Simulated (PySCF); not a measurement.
**NMR shielding calculation, with input and output: C₅H₄F₂O₂**

- system: C₅H₄F₂O₂, SMILES CC1=C(C=O)OC1(F)F
- method: GIAO PBE0/pcSseg-1 NMR shielding, non-relativistic, gas phase (PySCF 2.14.0)

The geometry comes from this level: GFN2-xTB. It belongs to a series of runs on one base structure; here: H on C replaced by CH3. Figures and captions count atoms from 1; the log counts them from 0 in places.

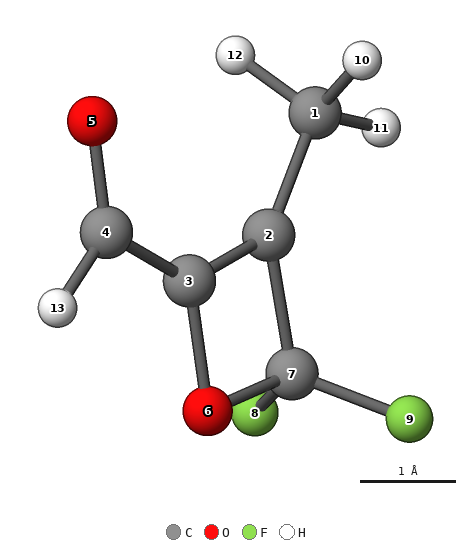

The structure as given in the input (ball-and-stick view, seen at a tilt; atoms are numbered from 1 in the order of the input). Bond lengths as drawn: C–C 1.35 to 1.52 Å, C–F 1.34 Å, C–H 1.09 to 1.10 Å and C–O 1.20 to 1.41 Å.

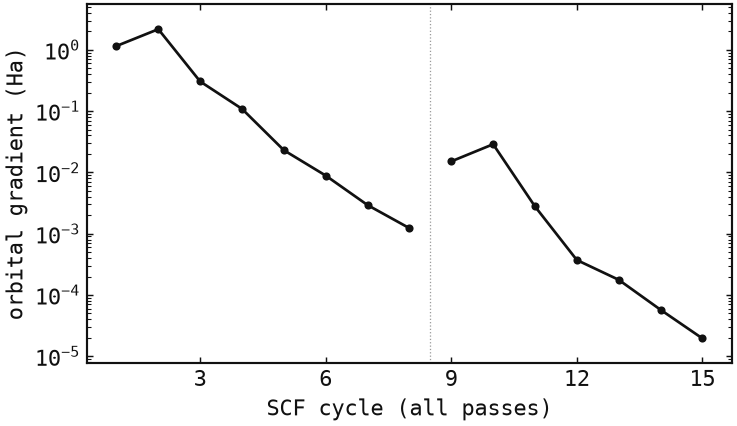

Convergence of the self-consistent field: orbital gradient against the SCF cycle. The dotted line marks the change from a coarse to the final integration grid. The first 8 cycles use a coarse grid, the final grid takes over at cycle 9, and the field converges after 15 cycles in all.

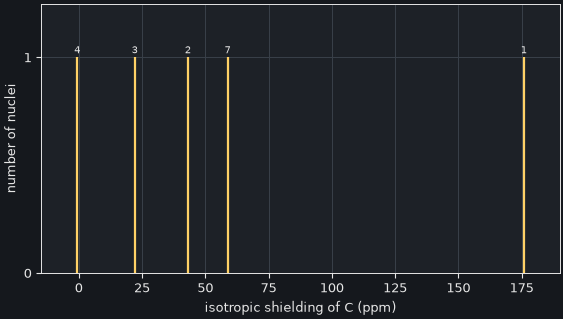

Isotropic shieldings of the carbon nuclei in this fixed geometry, labelled by atom number; shielding grows to the right, so chemical shift grows to the left. The least shielded is C4 (−0.6 ppm), the most shielded C1 (175.8 ppm).

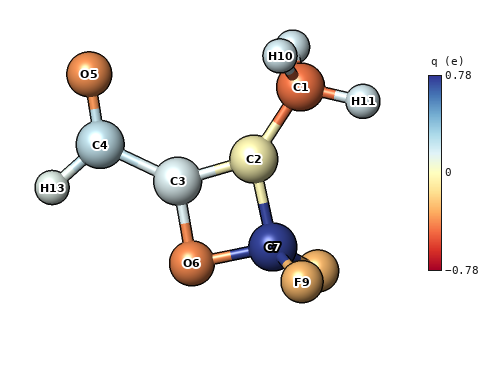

IAO charges, as the colour of each atom (ball-and-stick view, seen at a tilt; atoms are numbered from 1 in the order of the input). By element: C −0.44 to +0.74, O −0.39 to −0.37, F −0.27 and H +0.12 to +0.18 e.

The input and output of the run follow.

**The input**
```
{"job": {"kind": "nmr", "xc": "PBE0", "basis": "pcSseg-1"}, "charge": 0, "multiplicity": 1}
C     -1.180885    -1.070520     0.727211
C     -0.377188     0.008518     0.141199
C      0.854485     0.208791    -0.381935
C      2.062876    -0.553763    -0.647420
O      2.182336    -1.723445    -0.391133
O      0.690287     1.581492    -0.674438
C     -0.612544     1.484088    -0.151012
F     -1.554105     1.789138    -1.051180
F     -0.809203     2.293245     0.896062
H     -0.676423    -1.473278     1.605631
H     -2.164767    -0.704167     1.006780
H     -1.283037    -1.886648     0.011797
H      2.863780     0.047037    -1.109290
```

The first line tells a small driver script what to run in PySCF; the rest is the geometry in Å.

Launched with:
```bash
OMP_NUM_THREADS=1 python <driver script> task.json out
```

**Log**
```
coarse grid: 12256 points
cycle   1  E = -542.0492586730  dE =  1.836e+00  |g| = 1.152e+00  |ddm| = 3.521e+00
cycle   2  E = -541.4054718433  dE =  6.438e-01  |g| = 2.168e+00  |ddm| = 3.000e+00
cycle   3  E = -542.2753560714  dE = -8.699e-01  |g| = 3.040e-01  |ddm| = 2.414e+00
cycle   4  E = -542.2921392061  dE = -1.678e-02  |g| = 1.086e-01  |ddm| = 3.204e-01
cycle   5  E = -542.2941224290  dE = -1.983e-03  |g| = 2.298e-02  |ddm| = 9.353e-02
cycle   6  E = -542.2942245834  dE = -1.022e-04  |g| = 8.862e-03  |ddm| = 2.431e-02
cycle   7  E = -542.2942401372  dE = -1.555e-05  |g| = 2.928e-03  |ddm| = 9.119e-03
cycle   8  E = -542.2942416220  dE = -1.485e-06  |g| = 1.229e-03  |ddm| = 2.978e-03
final grid: 123152 points
cycle   9  E = -542.3809011030  dE = -1.533e-05  |g| = 1.512e-02  |ddm| = 3.159e-02
cycle  10  E = -542.3807847522  dE =  1.164e-04  |g| = 2.879e-02  |ddm| = 3.166e-02
cycle  11  E = -542.3809425123  dE = -1.578e-04  |g| = 2.779e-03  |ddm| = 2.327e-02
cycle  12  E = -542.3809440635  dE = -1.551e-06  |g| = 3.716e-04  |ddm| = 2.493e-03
cycle  13  E = -542.3809440827  dE = -1.921e-08  |g| = 1.769e-04  |ddm| = 3.997e-04
cycle  14  E = -542.3809440883  dE = -5.543e-09  |g| = 5.739e-05  |ddm| = 1.579e-04
cycle  15  E = -542.3809440888  dE = -5.209e-10  |g| = 1.956e-05  |ddm| = 5.795e-05
converged SCF energy = -542.3809440888

GIAO shielding tensors (ppm)
atom      isotropic    diamagn.    paramagn.     s11        s22        s33       span
  0 C      175.834     247.773     -71.938    158.923    180.443    188.136     29.213
  1 C       43.104     257.911    -214.807    -38.796     40.514    127.593    166.389
  2 C       22.074     263.920    -241.847    -78.020     47.825     96.416    174.436
  3 C       -0.629     242.303    -242.932    -86.531    -11.852     96.496    183.028
  4 O     -396.010     400.826    -796.835  -1151.955   -447.649    411.574   1563.529
  5 O      144.050     404.575    -260.525     94.402    148.252    189.497     95.095
  6 C       58.775     247.364    -188.589     43.810     57.893     74.622     30.812
  7 F      283.100     471.349    -188.249    192.264    294.053    362.983    170.719
  8 F      283.084     471.350    -188.266    192.289    294.047    362.917    170.628
  9 H       29.266      28.781       0.484     24.890     27.156     35.751     10.861
 10 H       29.685      28.579       1.106     25.413     29.091     34.551      9.137
 11 H       29.264      28.783       0.481     24.887     27.158     35.746     10.859
 12 H       21.879      25.611      -3.732     20.228     21.059     24.351      4.123
```

**Summary**

```tsv
quantity	value
outcome	converged
total energy	−542.380944 hartree
HOMO	−7.52 eV
LUMO	−2.82 eV
dipole moment	1.30 D
isotropic shielding, C	−0.6 to 175.8 ppm
isotropic shielding, O	−396.0 to 144.1 ppm
isotropic shielding, F	283.1 ppm
isotropic shielding, H	21.9 to 29.7 ppm
hardware	1 CPU thread, shared host
wall time	23 s
peak memory	0.81 GiB
```

Hardware: one thread of Arm Neoverse V2. The machine was shared with other jobs.
